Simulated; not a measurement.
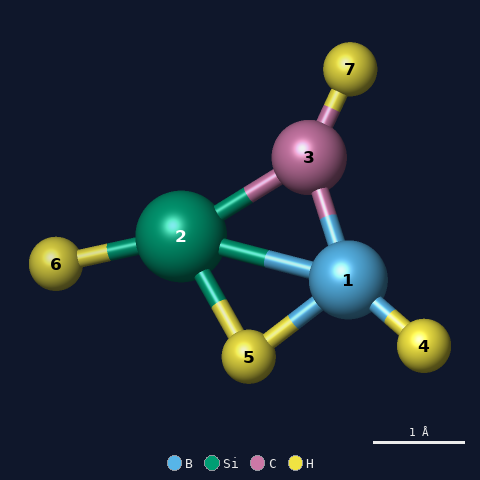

Numbered structure. The species has charge +1 and is a spin singlet. The geometry was computed by an optimisation with PBE0-D4/def2-TZVP. No frequency run is at hand to confirm it as a minimum.

Which bond is the longest?

B1–Si2, 2.027 Å.

What is the dihedral angle C3–B1–H5–Si2?

0° in size, that is syn (eclipsed).

Cost: the PBE0-D4/def2-TZVP run behind this (7 atoms in its input) took 13 s (wall time) on 2 threads of Arm Neoverse V2. The host was shared, so the time is rough. The program was a development build.
